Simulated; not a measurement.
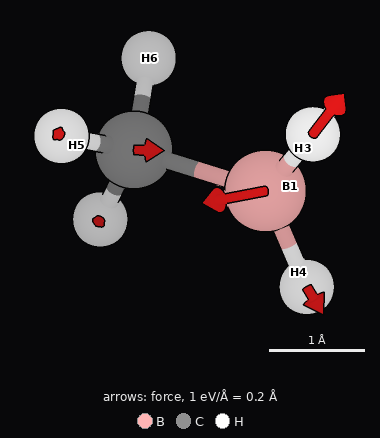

Starting geometry of CH$_{5}$B (coarse preliminary run) with the computed forces as red arrows. A ball-and-stick model, seen at a tilt.

The start comes from a force field.

These are results of RKS PBE-D4/def2-SVP, not measurements.

Input file:
```yaml
crystal:
  periodic: [false, false, false]
  atoms:
    - {symbol: B, position_ang: [-0.211400, -0.910000, 0.045400]}
    - {symbol: C, position_ang: [0.181900, 0.652500, -0.033400]}
    - {symbol: H, position_ang: [0.406500, -1.661400, 0.539300]}
    - {symbol: H, position_ang: [-1.215900, -1.192700, -0.439000]}
    - {symbol: H, position_ang: [0.322600, 1.038900, 0.979400]}
    - {symbol: H, position_ang: [1.143300, 0.751900, -0.587800]}
    - {symbol: H, position_ang: [-0.565800, 1.252700, -0.549500]}
basis:
  gaussian: {orbitals: def2-SVP}
hamiltonian: {xc: pbe, dispersion: d4}
relax: {f_tol: 0.03, max_steps: 200}
```

Command:
```bash
dft run in.yaml --threads 2 --pin off --events-out ev --progress --plain --max-ram 32768MiB --backend cpu
```

Q: Is this structure relaxed? If not, where do the atoms go?

A: It isn't relaxed: the largest force vector, on B1, is 4.47 eV/Å. The final displacements have little in common with the starting forces (cosine between the two patterns 0.14). Over 6 accepted moves (8 points after the start) the energy falls by 8.58 kcal/mol. The largest force component goes from 4.2 to 0.014 eV/Å. The line search rejected the trial steps at points 2, 6 of the run, counted from 0. H4 moves most after the best rigid fit: 0.35 Å. Largest moves by element: H 0.35 Å, C 0.07 Å, B 0.07 Å. Among the contacts that change: B1–H3 1.091 → 1.220 Å, B1–H4 1.150 → 1.220 Å, B1–C2 1.613 → 1.555 Å, C2–H5 1.093 → 1.108 Å. Among the angles between lasting bonds that change: B1–C2–H6 108.7° → 101.8°, B1–C2–H5 109.2° → 115.7°, C2–B1–H4 115.5° → 121.1°. Among other motions, groups turn about B1–C2 by about 25°.

The run behind this (7 atoms in its input) needed 7 s on 2 threads (processor not recorded). The program was a development build.
